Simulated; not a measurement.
# B3C2Br: what a guessed cell relaxes into, part 2 of 4

The task: take a trial cell of B3C2Br to zero force and stress.

DFT PBE, scalar-relativistic, plane waves, PAW.

### 4 Rough relaxation on the coarse mesh

File input.yaml:

```yaml
crystal:
  lattice:
    - [4.82878339, 0.0, 0.0]
    - [-2.41439169, 4.18184908, 0.0]
    - [0.0, 0.0, 3.80629627]
  atoms:
    - { symbol: B, position: [0.5, 0.0, 0.5] }
    - { symbol: B, position: [0.5, 0.5, 0.5] }
    - { symbol: B, position: [0.0, 0.5, 0.5] }
    - { symbol: C, position: [0.33333333, 0.66666667, 0.0] }
    - { symbol: C, position: [0.66666667, 0.33333333, 0.0] }
    - { symbol: Br, position: [0.0, 0.0, 0.0] }
basis:
  ecutwfc: 420
kpoints:
  mp_grid: { grid: [6, 6, 4] }
hamiltonian:
  xc: pbe
scf:
  occupations: { method: gaussian, width: 0.1 }
  lower_state_search: "off"
output:
  forces: true
  stress: true
  eigenvalues: true
relax:
  adjacent_minimum: "off"
  f_tol: 0.04
  max_steps: 70
  cell: { stress_tol: 0.4 }
```

The run is started by

```console
$ dft run input.yaml --threads 1 --pin off --max-ram 2560MiB --backend cpu --events-out ev --progress --plain --runs-dir out
```

What it wrote:

```text
Warning: RAYON_NUM_THREADS=1 ignored (pool sized by the plan → 1); use --threads N
Engine: dft, aarch64-unknown-linux-gnu
Pseudopotentials: kind: paw
Pseudopotential: B, paw, valence charge 3, recommended cutoff 420 eV (normal), B.paw
Pseudopotential: C, paw, valence charge 4, recommended cutoff 420 eV (normal), C.paw
Pseudopotential: Br, paw, valence charge 7, recommended cutoff 420 eV (normal), Br.paw
Functional definition: PBE
  parameter kappa = 0.804
  parameter beta = 0.06672455060314922
  exchange = pbe_x(kappa = kappa, mu = beta*pi^2/3)
  correlation = pbe_c(beta = beta)
Crystal: 6 atoms, lattice volume = 76.861 Å³
Basis set: ecut = 420 eV, 1477 PW (Γ), exchange–correlation on 72×72×54 points (8 copies of the dense FFT grid, shifted against one another)
Bands: 18, of which v1, the nominal top of the filled ones, is band 12 counted from 1 (11 counted from 0)
Symmetry: 24 space group operations
Space group: P6/mmm (ITA 191), of the structure as read, at distance tolerance 4.3e-5 Å
k-points: 21 of 144
Non-local potential: B, projectors of the file, l = 0: 2, l = 1: 2, l = 2: 1
Non-local potential: C, projectors of the file, l = 0: 2, l = 1: 2, l = 2: 1
Non-local potential: Br, projectors of the file, l = 0: 2, l = 1: 2, l = 2: 2
PAW form: soft (Blöchl's): semilocal exchange-correlation on the pseudo side does not see the compensation charge
PAW one-centre angular grid: B, 110 points (default); XC on 64 Gauss nodes
PAW one-centre angular grid: C, 110 points (default); XC on 64 Gauss nodes
PAW one-centre angular grid: Br, 110 points (default); XC on 64 Gauss nodes
Initial density: superposition of atomic densities (neutral atoms: chi_scale 0, normalization atom), corrected by the library's trained network
Initial wavefunctions: pseudopotential atomic-orbital guess
Functional: x = pbe(κ = 0.804, μ = 0.2195149727645171), c = pbe(β = 0.06672455060314922)
SCF iter   1: F=—  HF=-3734.017461 eV  |F-HF|=—  |Δ(HF+E_count)|=         —  Δρ=6.03e-3  dr2=4.69e-2  ethr=1.77e-3  ⟨swp⟩=5.8  Hψ=1832  notcnv=0
preconditioner: auto → Kerker (q_TF=auto, 2.247 Å⁻¹)  [metal: Δε(μ)=0.035 eV  Ē_g=7.415 eV  σ=0.100 eV  W_gap=0.19  n_scr=20 (ndim 8)  ℏωp=20.7 eV  f_vac=0.000  D(μ)=4.91/eV (n_scr^D=46)]
SCF iter   2: F=—  HF=-3734.009647 eV  |F-HF|=—  |Δ(HF+E_count)|=   7.81e-3  Δρ=2.87e-3  dr2=1.02e-2  ethr=1.95e-4  ⟨swp⟩=1.5  Hψ=573  notcnv=0  defer=1
SCF iter   3: F=—  HF=-3734.008149 eV  |F-HF|=—  |Δ(HF+E_count)|=   1.50e-3  Δρ=4.51e-4  dr2=1.41e-4  ethr=4.23e-5  ⟨swp⟩=2.3  Hψ=544  notcnv=0  defer=1
SCF iter   4: F=—  HF=-3734.008124 eV  |F-HF|=—  |Δ(HF+E_count)|=   2.53e-5  Δρ=7.25e-5  dr2=4.24e-6  ethr=5.87e-7  ⟨swp⟩=2.5  Hψ=648  notcnv=0  defer=1
SCF iter   5: F=—  HF=-3734.008140 eV  |F-HF|=—  |Δ(HF+E_count)|=   1.60e-5  Δρ=1.78e-5  dr2=2.06e-7  ethr=1.77e-8  ⟨swp⟩=2.3  Hψ=582  notcnv=0  defer=1
SCF iter   6: F=-3734.008140 eV  HF=-3734.008140 eV  |F-HF|=5.36e-10  |Δ(HF+E_count)|=   1.00e-7  Δρ=3.20e-6  dr2=1.05e-8  ethr=4.17e-10  ⟨swp⟩=8.6  Hψ=2076  notcnv=0
SCF 1 converged in 6 iterations: F = -3734.008140 eV  dr2 = 1.05e-8
relax step   1: F+E_penalty+E_count = -3734.00814035 eV  Δ(F+E_penalty+E_count) = +0.000e0 eV  max|allowed force component| = 5.821e-17 eV/Å  Δτ_max = 0.0000 Å  P = -18.880 GPa  Ω = 76.861 Å³  (6 SCF iters, dr2 threshold 1.00e-7 eV, accepted)
Crystal: 6 atoms, lattice volume = 69.960 Å³
Basis set: ecut = 420 eV, 1327 PW (Γ), exchange–correlation on 72×72×54 points (8 copies of the dense FFT grid, shifted against one another)
Initial density: handed on by an earlier stage of this run
Initial wavefunctions: those handed on with the density
iter 1 solved again at ethr=6.68e-4 eV; its pass at ethr=3.10e-3 eV (dr2=1.60e-1 eV) is discarded
SCF iter   1: F=—  HF=-3735.029202 eV  |F-HF|=—  |Δ(HF+E_count)|=         —  Δρ=1.00e-2  dr2=1.61e-1  ethr=6.68e-4  ⟨swp⟩=1.3  Hψ=2677  notcnv=0
preconditioner: auto → none  [metal: Δε(μ)=0.057 eV  Ē_g=7.860 eV  σ=0.100 eV  W_gap=0.29  n_scr=8 (ndim 8)  ℏωp=21.7 eV  f_vac=0.000  D(μ)=3.90/eV (n_scr^D=32)]
SCF iter   2: F=—  HF=-3735.006458 eV  |F-HF|=—  |Δ(HF+E_count)|=   2.27e-2  Δρ=4.10e-3  dr2=2.96e-2  ethr=6.68e-4  ⟨swp⟩=1.0  Hψ=378  notcnv=0
SCF iter   3: F=—  HF=-3735.000797 eV  |F-HF|=—  |Δ(HF+E_count)|=   5.66e-3  Δρ=7.99e-4  dr2=8.38e-4  ethr=1.23e-4  ⟨swp⟩=1.7  Hψ=421  notcnv=0
SCF iter   4: F=—  HF=-3735.000664 eV  |F-HF|=—  |Δ(HF+E_count)|=   1.33e-4  Δρ=1.89e-4  dr2=2.65e-5  ethr=3.49e-6  ⟨swp⟩=2.2  Hψ=602  notcnv=0  defer=2
SCF iter   5: F=—  HF=-3735.000658 eV  |F-HF|=—  |Δ(HF+E_count)|=   6.06e-6  Δρ=3.10e-5  dr2=5.91e-7  ethr=1.11e-7  ⟨swp⟩=2.1  Hψ=626  notcnv=0  defer=2
SCF iter   6: F=-3735.000658 eV  HF=-3735.000658 eV  |F-HF|=1.49e-8  |Δ(HF+E_count)|=   1.25e-7  Δρ=5.96e-6  dr2=7.59e-9  ethr=2.46e-9  ⟨swp⟩=5.2  Hψ=2034  notcnv=0
SCF 2 converged in 6 iterations: F = -3735.000658 eV  dr2 = 7.59e-9
relax step   2: F+E_penalty+E_count = -3735.00065789 eV  Δ(F+E_penalty+E_count) = -9.925e-1 eV  max|allowed force component| = 5.243e-17 eV/Å  Δτ_max = 0.0000 Å  P = -17.701 GPa  Ω = 69.960 Å³  energy of the carried Pulay correction = +7.852e-3 eV  (6 SCF iters, dr2 threshold 6.00e-7 eV, accepted)
Crystal: 6 atoms, lattice volume = 65.151 Å³
Basis set: ecut = 420 eV, 1277 PW (Γ), exchange–correlation on 72×72×54 points (8 copies of the dense FFT grid, shifted against one another)
iter 1 solved again at ethr=8.86e-4 eV; its pass at ethr=3.10e-3 eV (dr2=2.13e-1 eV) is discarded
SCF iter   1: F=—  HF=-3735.930692 eV  |F-HF|=—  |Δ(HF+E_count)|=         —  Δρ=1.20e-2  dr2=2.15e-1  ethr=8.86e-4  ⟨swp⟩=1.3  Hψ=2599  notcnv=0
preconditioner: auto → none  [metal: Δε(μ)=0.082 eV  Ē_g=8.332 eV  σ=0.100 eV  W_gap=0.43  n_scr=8 (ndim 8)  ℏωp=22.5 eV  f_vac=0.000  D(μ)=3.81/eV (n_scr^D=44)]
SCF iter   2: F=—  HF=-3735.895797 eV  |F-HF|=—  |Δ(HF+E_count)|=   3.49e-2  Δρ=4.12e-3  dr2=2.79e-2  ethr=8.86e-4  ⟨swp⟩=1.4  Hψ=400  notcnv=0
SCF iter   3: F=—  HF=-3735.890432 eV  |F-HF|=—  |Δ(HF+E_count)|=   5.37e-3  Δρ=8.85e-4  dr2=8.80e-4  ethr=1.16e-4  ⟨swp⟩=1.8  Hψ=458  notcnv=0
SCF iter   4: F=—  HF=-3735.890310 eV  |F-HF|=—  |Δ(HF+E_count)|=   1.22e-4  Δρ=1.95e-4  dr2=1.49e-5  ethr=3.67e-6  ⟨swp⟩=2.2  Hψ=573  notcnv=0
SCF iter   5: F=—  HF=-3735.890317 eV  |F-HF|=—  |Δ(HF+E_count)|=   7.21e-6  Δρ=1.93e-5  dr2=1.58e-7  ethr=6.21e-8  ⟨swp⟩=2.2  Hψ=612  notcnv=0
SCF iter   6: F=-3735.890317 eV  HF=-3735.890317 eV  |F-HF|=3.69e-9  |Δ(HF+E_count)|=   1.58e-7  Δρ=3.06e-6  dr2=2.64e-9  ethr=6.57e-10  ⟨swp⟩=5.2  Hψ=2123  notcnv=0
SCF 3 converged in 6 iterations: F = -3735.890317 eV  dr2 = 2.64e-9
relax step   3: F+E_penalty+E_count = -3735.89031749 eV  Δ(F+E_penalty+E_count) = -8.897e-1 eV  max|allowed force component| = 2.698e-17 eV/Å  Δτ_max = 0.0000 Å  P = -16.421 GPa  Ω = 65.151 Å³  energy of the carried Pulay correction = +1.385e-2 eV  (6 SCF iters, dr2 threshold 6.00e-7 eV, accepted)
[... from here on, the SCF cycles and remarks between the steps are left out ...]
relax step   4: F+E_penalty+E_count = -3736.75703047 eV  Δ(F+E_penalty+E_count) = -8.667e-1 eV  max|allowed force component| = 1.465e-16 eV/Å  Δτ_max = 0.0000 Å  P = -14.241 GPa  Ω = 60.993 Å³  energy of the carried Pulay correction = +1.938e-2 eV  (6 SCF iters, dr2 threshold 6.00e-7 eV, accepted)
relax step   5: F+E_penalty+E_count = -3737.71298404 eV  Δ(F+E_penalty+E_count) = -9.560e-1 eV  max|allowed force component| = 1.696e-17 eV/Å  Δτ_max = 0.0000 Å  P = -11.936 GPa  Ω = 57.327 Å³  energy of the carried Pulay correction = +2.456e-2 eV  (6 SCF iters, dr2 threshold 6.00e-7 eV, accepted)
relax step   6: F+E_penalty+E_count = -3738.96682942 eV  Δ(F+E_penalty+E_count) = -1.254e0 eV  max|allowed force component| = 2.698e-17 eV/Å  Δτ_max = 0.0000 Å  P = -8.559 GPa  Ω = 54.214 Å³  energy of the carried Pulay correction = +2.921e-2 eV  (7 SCF iters, dr2 threshold 6.00e-7 eV, accepted)
relax step   7: F+E_penalty+E_count = -3740.32966239 eV  Δ(F+E_penalty+E_count) = -1.363e0 eV  max|allowed force component| = 9.483e-17 eV/Å  Δτ_max = 0.0000 Å  P = -1.647 GPa  Ω = 51.378 Å³  energy of the carried Pulay correction = +3.365e-2 eV  (6 SCF iters, dr2 threshold 6.00e-7 eV, accepted)
relax step   8: F+E_penalty+E_count = -3741.39100647 eV  Δ(F+E_penalty+E_count) = -1.061e0 eV  max|allowed force component| = 6.014e-17 eV/Å  Δτ_max = 0.0000 Å  P = +6.762 GPa  Ω = 49.550 Å³  energy of the carried Pulay correction = +3.671e-2 eV  (6 SCF iters, dr2 threshold 6.00e-7 eV, accepted)
relax step   9: F+E_penalty+E_count = -3741.67831615 eV  Δ(F+E_penalty+E_count) = -2.873e-1 eV  max|allowed force component| = 3.701e-17 eV/Å  Δτ_max = 0.0000 Å  P = +3.768 GPa  Ω = 51.083 Å³  energy of the carried Pulay correction = +3.452e-2 eV  (6 SCF iters, dr2 threshold 6.00e-7 eV, accepted)
relax step  10: F+E_penalty+E_count = -3741.69282897 eV  Δ(F+E_penalty+E_count) = -1.451e-2 eV  max|allowed force component| = 4.626e-17 eV/Å  Δτ_max = 0.0000 Å  P = -0.860 GPa  Ω = 52.150 Å³  energy of the carried Pulay correction = +3.286e-2 eV  (6 SCF iters, dr2 threshold 6.00e-7 eV, accepted)
relax step  11: F+E_penalty+E_count = -3741.69458799 eV  Δ(F+E_penalty+E_count) = -1.759e-3 eV  max|allowed force component| = 3.624e-17 eV/Å  Δτ_max = 0.0000 Å  P = -0.040 GPa  Ω = 51.957 Å³  energy of the carried Pulay correction = +3.316e-2 eV  (6 SCF iters, dr2 threshold 6.00e-7 eV, accepted)
relax step  12: F+E_penalty+E_count = -3741.69467041 eV  Δ(F+E_penalty+E_count) = -8.242e-5 eV  max|allowed force component| = 5.551e-17 eV/Å  Δτ_max = 0.0000 Å  P = -0.001 GPa  Ω = 51.966 Å³  energy of the carried Pulay correction = +3.315e-2 eV  (6 SCF iters, dr2 threshold 6.00e-7 eV, accepted)
Basis set: ecut = 420 eV, 1011 PW (Γ), exchange–correlation on 72×72×36 points (8 copies of the dense FFT grid, shifted against one another)
Initial wavefunctions: pseudopotential atomic-orbital guess (no wavefunctions were taken with the density)
iter 1 solved again at ethr=1.08e-7 eV; its pass at ethr=3.10e-3 eV (dr2=2.58e-5 eV) is discarded
SCF iter   1: F=—  HF=-3741.691321 eV  |F-HF|=—  |Δ(HF+E_count)|=         —  Δρ=2.73e-4  dr2=3.70e-6  ethr=1.08e-7  ⟨swp⟩=4.1  Hψ=3480  notcnv=0
SCF iter   2: F=—  HF=-3741.691343 eV  |F-HF|=—  |Δ(HF+E_count)|=   2.26e-5  Δρ=1.38e-4  dr2=8.74e-7  ethr=1.54e-8  ⟨swp⟩=2.5  Hψ=632  notcnv=0
SCF iter   3: F=—  HF=-3741.691350 eV  |F-HF|=—  |Δ(HF+E_count)|=   7.00e-6  Δρ=8.53e-6  dr2=1.89e-8  ethr=3.64e-9  ⟨swp⟩=2.0  Hψ=602  notcnv=0
iter 4 did not close the SCF: its close was put off for the readings that it lacked (scf_convergence_deferred on its scf_iter line)
SCF iter   4: F=-3741.691350 eV  HF=-3741.691350 eV  |F-HF|=4.55e-12  |Δ(HF+E_count)|=   8.07e-9  Δρ=9.91e-7  dr2=1.98e-10  ethr=7.87e-11  ⟨swp⟩=3.0  Hψ=690  notcnv=0
iter 5 did not close the SCF: its close was put off for the readings that it lacked (scf_convergence_deferred on its scf_iter line)
SCF iter   5: F=-3741.691350 eV  HF=-3741.691350 eV  |F-HF|=1.36e-12  |Δ(HF+E_count)|=  1.36e-10  Δρ=1.81e-7  dr2=3.20e-12  ethr=1.00e-12  ⟨swp⟩=2.3  Hψ=624  notcnv=0
SCF iter   6: F=-3741.691350 eV  HF=-3741.691350 eV  |F-HF|=9.09e-13  |Δ(HF+E_count)|=  3.18e-12  Δρ=1.98e-8  dr2=6.19e-14  ethr=1.00e-12  ⟨swp⟩=2.3  Hψ=1122  notcnv=0
SCF 13 converged in 6 iterations: F = -3741.691350 eV  dr2 = 6.19e-14
relax step  13: F+E_penalty+E_count = -3741.69135022 eV  Δ(F+E_penalty+E_count) = +3.320e-3 eV  max|allowed force component| = 5.551e-17 eV/Å  Δτ_max = 0.0000 Å  P = -0.062 GPa  Ω = 51.966 Å³  stress off target by 2.24e-1 GPa  SCF on the basis re-selected at this cell (its energy is not comparable with the rows above)  (6 SCF iters)
basis re-selected at this cell: Δ(F+E_penalty+E_count) = +3.320e-3 eV, ΔP = -0.061 GPa vs the last step (what re-selecting the basis moved, of the pressure what is left beyond the Pulay correction that the steps carried, after the strain that the cell walked since its last selection, with what the two solves' SCF thresholds leave and, on support functions, any second-order correction that the steps lacked; it is no measure of the basis error at this ecutwfc). The dense FFT grid was sized anew with the basis: this SCF ran on 36×36×18 points, the steps before it on 36×36×27, so part of this shift can come from that change (see relax.cell in the input reference). This SCF's stress stands 2.24e-1 GPa from its target on what of the cell is left free (relax.cell.stress_tol is 4.00e-1 GPa) and its largest allowed force component is 5.55e-17 eV/Å (relax.f_tol is 4.00e-2 eV/Å): within both
SCF converged after 6 iterations
Free energy (F): -3741.691350 eV
Harris-Foulkes:  -3741.691350 eV  (|F-HF|=9.09e-13)
Internal energy: -3741.683763 eV  (E = F + TS)
E sigma→0 (E₀):  -3741.687556 eV
Entropy (-TS):   -0.007588 eV (-1.265 meV/atom)
Fermi energy:    11.679304 eV
--- Per-component energies (eV) ---
  E_band       = 95.965147
  E_kinetic    = 437.442083
  E_local      = -248.295748  (includes V_loc(G=0)·N_el)
  E_nonlocal   = 162.332173
  E_hartree    = 53.405243
  E_xc         = -452.602430
  E_vxc        = -332.017867  (∫ρ·V_xc dr)
  E_paw        = -2678.750885  (= ΣΔE_a)
  E_vpaw       = -30.305985  (= ΣTr[D̂ρ^β])
  E_aug_tail   = 0.000006  (compensation charges beyond the density's cutoff)
  E_ewald      = -1015.214204
  E_smearing   = -0.007588  (= −TS)
  E_closure    = -0.000000  (closes the sum)
  Σ components = -3741.691350   (vs F -3741.691350, Δ=0.00e0)
--- Forces (eV/Å), atoms counted from 1 ---
  atom   1  B      0.00000000    -0.00000000     0.00000000
  atom   2  B      0.00000000    -0.00000000     0.00000000
  atom   3  B      0.00000000     0.00000000     0.00000000
  atom   4  C      0.00000000     0.00000000     0.00000000
  atom   5  C     -0.00000000    -0.00000000     0.00000000
  atom   6  Br     0.00000000     0.00000000     0.00000000
  max |Σ_I F_I| component: 4.63e-18 eV/Å
--- Stress (GPa, compression-positive) ---
        0.018109      -0.000000       0.000000
        0.000000       0.018109       0.000000
        0.000000       0.000000      -0.223521
  P = ⅓ Tr σ = -0.0624 GPa (-0.624 kbar)
--- Band table (eV; the first three rows and the last of 21) ---
  k-point 0: bands = ["-8.0022", "-3.8913", "-2.1149", "1.9900", "1.9900", "2.4864", "2.4864", "9.3787", "9.3787", "10.4909", "13.8815", "14.8477", "15.4460", "15.5759", "16.1600", "16.1600", "17.9304", "17.9304"]
  k-point 1: bands = ["-6.6436", "-2.6889", "-0.8439", "3.0435", "3.0435", "3.9323", "3.9323", "5.1033", "8.4924", "8.8123", "10.5601", "10.5601", "13.2103", "13.2103", "14.4836", "14.4836", "16.3315", "16.7820"]
  k-point 2: bands = ["-3.9454", "-0.2399", "0.0098", "2.6065", "3.2385", "3.4793", "4.9083", "4.9083", "7.2380", "7.2380", "9.3780", "9.3780", "9.4031", "9.4031", "12.9432", "12.9432", "17.3882", "17.3882"]
  k-point 20: bands = ["-3.4466", "0.0883", "0.0883", "1.4273", "1.4273", "1.6542", "5.1805", "7.6286", "7.6286", "9.4153", "9.9660", "9.9660", "10.8029", "10.8029", "11.9558", "14.7034", "15.2977", "15.4232"]
--- Relaxed structure (12 steps of the walk, 12 accepted, 1 SCFs on fresh bases) ---
  F+E_penalty+E_count = -3741.69135022 eV   max|allowed force component| = 5.551e-17 eV/Å   (the final SCF, on the basis selected at the relaxed cell)
  cell:  # Å, volume = 51.9662 Å³
    - [4.956071244313704, -2.962846821362996e-9, 0.0]
    - [-2.4780356195909516, 4.292083602022644, 0.0]
    - [0.0, 0.0, 2.4429527603458294]
  atoms:
    - { symbol: B, position: [0.5, 0.0, 0.4999999999999999] }
    - { symbol: B, position: [0.5, 0.5000000000000001, 0.4999999999999999] }
    - { symbol: B, position: [2.7755575615628914e-17, 0.5, 0.4999999999999999] }
    - { symbol: C, position: [0.33333333333333337, 0.6666666666666667, 0.0] }
    - { symbol: C, position: [0.6666666666666666, 0.33333333333333337, 0.0] }
    - { symbol: Br, position: [-3.1597788599226804e-35, -4.685406359002699e-35, 0.0] }
```

It took 23 s on 1 thread of Arm Neoverse V2, shared host; peak memory 0.34 GiB.

Step by step:

| step | energy from step 1 (eV/cell) | largest force component (eV/Å) | pressure (GPa) | volume (Å³) |
| --- | --- | --- | --- | --- |
| 1 | 0.0000 | 0.0000 | -18.88 | 76.86 |
| 2 | -0.9925 | 0.0000 | -17.70 | 69.96 |
| 3 | -1.8822 | 0.0000 | -16.42 | 65.15 |
| 4 | -2.7489 | 0.0000 | -14.24 | 60.99 |
| 5 | -3.7048 | 0.0000 | -11.94 | 57.33 |
| 6 | -4.9587 | 0.0000 | -8.56 | 54.21 |
| 7 | -6.3215 | 0.0000 | -1.65 | 51.38 |
| 8 | -7.3829 | 0.0000 | 6.76 | 49.55 |
| 9 | -7.6702 | 0.0000 | 3.77 | 51.08 |
| 10 | -7.6847 | 0.0000 | -0.86 | 52.15 |
| 11 | -7.6864 | 0.0000 | -0.04 | 51.96 |
| 12 | -7.6865 | 0.0000 | 0.00 | 51.97 |
| 13 | -7.6832 | 0.0000 | -0.06 | 51.97 |

Step 1 is the start. Step 13 repeats the geometry before it on a plane-wave basis chosen anew for that cell, so its energy need not be comparable with the rows above.

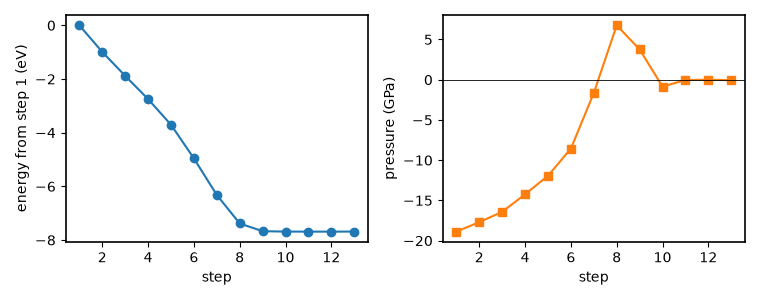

Energy and pressure along the relaxation.

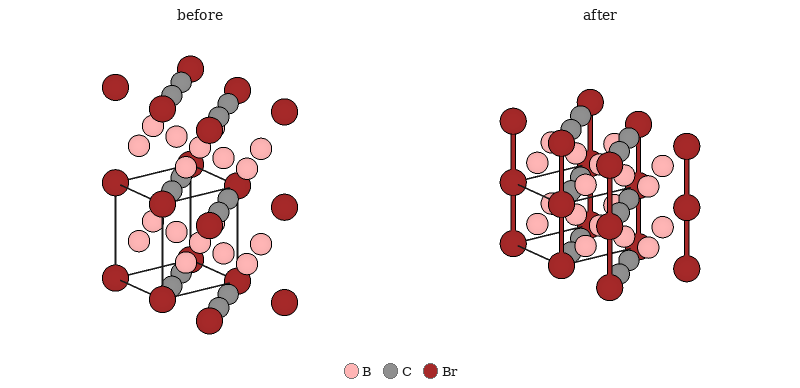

The structure before (left) and after (right) the relaxation, drawn at the same scale.

|  | before | after | change |
| --- | --- | --- | --- |
| a (Å) | 4.829 | 4.956 | +2.6 % |
| b (Å) | 4.829 | 4.956 | +2.6 % |
| c (Å) | 3.806 | 2.443 | -35.8 % |
| volume (Å³/atom) | 12.81 | 8.66 | -32.4 % |
| shortest distance (Å) | 2.359 | 1.881 | -20.3 % |
| space group (0.01 Å) | P6/mmm | P6/mmm | same |

Forces and stress were held to the start's 24 operations: a distortion of lower symmetry was not tested.

### 5 Coarse relaxation, continued

The end of the coarse run is made exact in the group found at a tolerance of 0.06 Å and reduced to its primitive cell.

File input.yaml:

```yaml
crystal:
  lattice:
    - [4.9560712443, 0.0, 0.0]
    - [-2.4780356222, 4.2920836005, 0.0]
    - [0.0, 0.0, 2.4429527603]
  atoms:
    - { symbol: B, position: [0.5, 0.0, 0.5] }
    - { symbol: B, position: [0.5, 0.5, 0.5] }
    - { symbol: B, position: [0.0, 0.5, 0.5] }
    - { symbol: C, position: [0.3333333333, 0.6666666667, 0.0] }
    - { symbol: C, position: [0.6666666667, 0.3333333333, 0.0] }
    - { symbol: Br, position: [0.0, 0.0, 0.0] }
basis:
  ecutwfc: 420
kpoints:
  mp_grid: { grid: [6, 6, 8] }
hamiltonian:
  xc: pbe
scf:
  occupations: { method: gaussian, width: 0.1 }
  lower_state_search: "off"
output:
  forces: true
  stress: true
  eigenvalues: true
relax:
  adjacent_minimum: "off"
  f_tol: 0.04
  max_steps: 70
  cell: { stress_tol: 0.4 }
```

The run is started by

```console
$ dft run input.yaml --threads 1 --pin off --max-ram 2560MiB --backend cpu --events-out ev --progress --plain --runs-dir out
```

What it wrote, cut to the lines that bear on the results:

```text
[...]
relax step   5: F+E_penalty+E_count = -3741.05552098 eV  Δ(F+E_penalty+E_count) = -1.213e-3 eV  max|allowed force component| = 6.476e-17 eV/Å  Δτ_max = 0.0000 Å  P = +0.109 GPa  Ω = 52.309 Å³  stress off target by 1.27e-1 GPa  SCF on the basis re-selected at this cell (its energy is not [...]
SCF converged after 6 iterations
Free energy (F): -3741.055521 eV
[...]
E sigma→0 (E₀):  -3741.052735 eV
[...]
    - [-2.455942760789013, 4.253817642110327, 0.0]
    - [0.0, 0.0, 2.503503835781086]
  atoms:
    - { symbol: B, position: [0.5, -8.077935669463161e-28, 0.5] }
    - { symbol: B, position: [0.5, 0.5, 0.5] }
    - { symbol: B, position: [0.0, 0.5, 0.5] }
    - { symbol: C, position: [0.3333333333333333, 0.6666666666666667, 0.0] }
    - { symbol: C, position: [0.6666666666666667, 0.33333333333333337, 0.0] }
    - { symbol: Br, position: [-1.2006736941999582e-35, -7.852543697614322e-35, 0.0] }
```

Run time: 10 s. Hardware: 1 thread of Arm Neoverse V2, shared host; peak memory 0.33 GiB.

[end of part 2 of 4]
